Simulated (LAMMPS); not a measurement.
# How amorphous Zn₀.₆₇Hg₀.₃₃Se₀.₆₃S₀.₃₇ is made in a simulation

60 atoms are held at 2500 K as a melt and then, over the shaded 20 ps, cooled to 500 K at 100 K/ps at fixed volume, with the Stillinger–Weber potential of Zhou and co-workers (2013) in LAMMPS; the cell has 6.05 g/cm³. Dots are single snapshots, and so few atoms make the temperature jump about.

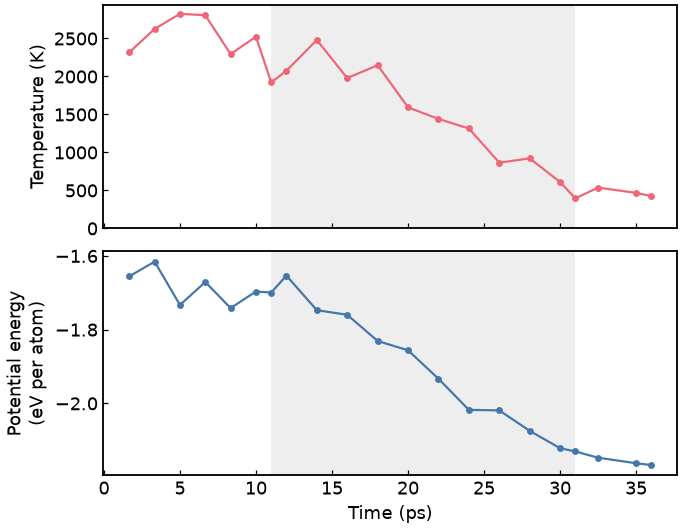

From the melt to the end the potential energy falls by 0.46 eV per atom. Atoms that swing about fixed places lose 3/2 k_B of it for each kelvin, 0.26 eV from the mean 2473 K of the melt to 446 K; the other 0.20 eV goes with the change of structure, and with the wider swings of a melt. 100 K/ps is 1 × 10¹⁴ K/s, far faster than bulk samples can be quenched.

The run (LAMMPS, preparing the cell, Zn20Hg10Se19S11, 60 atoms) took 5.3 s on 1 thread of Arm Neoverse V1, shared host.
